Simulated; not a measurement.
# Ionisation energy of 1T-ZrSSe under 1T-ZnBr₂

1T-ZrSSe under 1T-ZnBr₂ between vacuum on both sides (PBE-D3(BJ), 18 × 18 k-points in the plane). The curve is the electrostatic potential energy of an electron, averaged over planes parallel to the surface; zero is the valence edge.

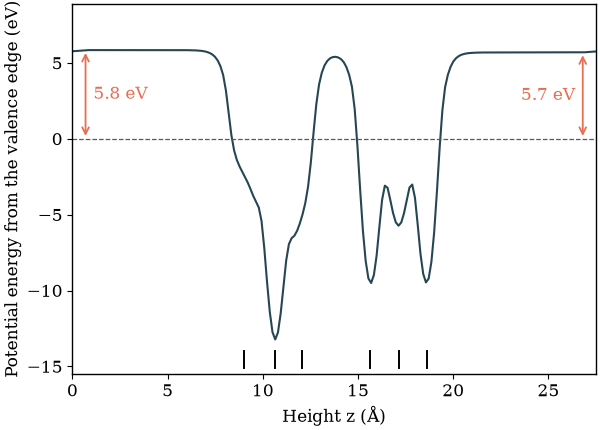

Away from the layers the potential is flat, and its height above the valence edge is the ionisation energy: 5.7 eV on the upper face and 5.8 eV on the lower one. The difference of 0.1 eV is the step that the slab's dipole makes between its two sides. The ticks at the foot mark the six atomic layers, 9.6 Å from the first to the last. Near the atoms the curve depends on how their cores are smoothed; only its flat parts count here. PBE puts the valence edge too high as a rule, so measured ionisation energies tend to be larger. Both sheets share one cell in the plane, so at least one of them is strained.

Unless a measurement is named, the values are calculated.

Cost of the run (SCF, bands and DOS, PBE-D3(BJ), ZrZnSeSBr2, 6 atoms, k-mesh 18×18×1, cutoff 420 eV): 49 s of wall time on 4 threads of Intel Xeon at 2.50GHz (Skylake/Cascade Lake), shared host.
